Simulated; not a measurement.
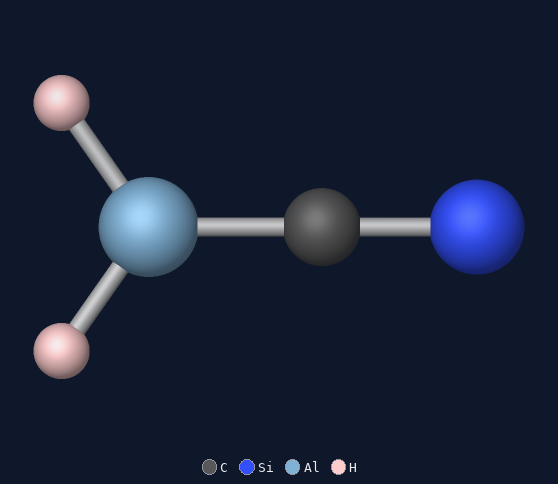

State: charge −1, singlet. The geometry was computed by an optimisation with PBE0-D4/def2-TZVPD. No frequency run is at hand to confirm it as a minimum. Method: RHF-CCSD(T), frozen core/def2-TZVPPD.

Question: Estimate the T1 diagnostic.

Answer: 0.018.

The CCSD(T)/def2-TZVPPD run behind this (5 atoms in its input) took 14 s of wall time on 2 threads of Arm Neoverse V1. The host was shared, and the program was a development build.
